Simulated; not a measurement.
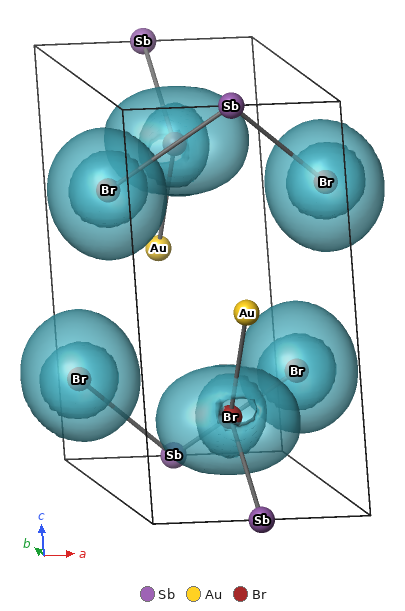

Figure. SbAuBr$_{4}$. Isosurface of the electron localisation function at 0.8 (cyan), seen slightly off an axis. Only the valence region is drawn (cores and ρ < 0.01 e/Å³ removed). Sticks mark near contacts.

Space group P-1; a cell that goes back to a database of computed crystals (as listed there, or changed since), not necessarily the ambient phase; started from the CaPbI4-12 prototype, which need not be the ambient phase; changed on purpose from its base cell (shaken).

The calculation used DFT, PBEsol, plane waves, PAW.

```cif
data_structure
_symmetry_space_group_name_H-M 'P 1'
_symmetry_Int_Tables_number 1
_cell_length_a 4.0168
_cell_length_b 7.1494
_cell_length_c 7.5528
_cell_angle_alpha 70.897
_cell_angle_beta 89.835
_cell_angle_gamma 89.329
_cell_volume 204.94
loop_
_atom_site_label
_atom_site_type_symbol
_atom_site_fract_x
_atom_site_fract_y
_atom_site_fract_z
_atom_site_occupancy
Sb1 Sb 0.50000 0.00000 0.00000 1
Au1 Au 0.50007 0.00002 0.50009 1
Br1 Br 0.50851 0.73480 0.79283 1
Br2 Br 0.00389 0.76661 0.23047 1
Br3 Br 0.49125 0.26511 0.20724 1
Br4 Br 0.99662 0.23353 0.76934 1
```

**What do the ELF domains correspond to?**

The ELF exceeds this value in four regions wrapped around Br (the valence shell of each), counted in one cell of 6 atoms. Any copies at cell faces, edges or corners count once.

Values along some short contacts:
Au–Br (2.40 Å): the ELF is about 0.40 at the midpoint. Sb–Br (2.82 Å): the ELF is about 0.45 at the midpoint and 0.35 at its lowest between the atoms.

Time and hardware: the PBEsol relaxation behind this (6 atoms in its input) took 5 min on 2 threads of Intel Xeon Platinum 8488C (Sapphire Rapids), with a peak memory of 0.76 GiB. The command was `dft run input.yaml --threads 2 --pin off --max-ram 2211MiB --backend cpu --events-out ev --progress --plain --runs-dir out`. The host was shared with other jobs. The program was a development build.
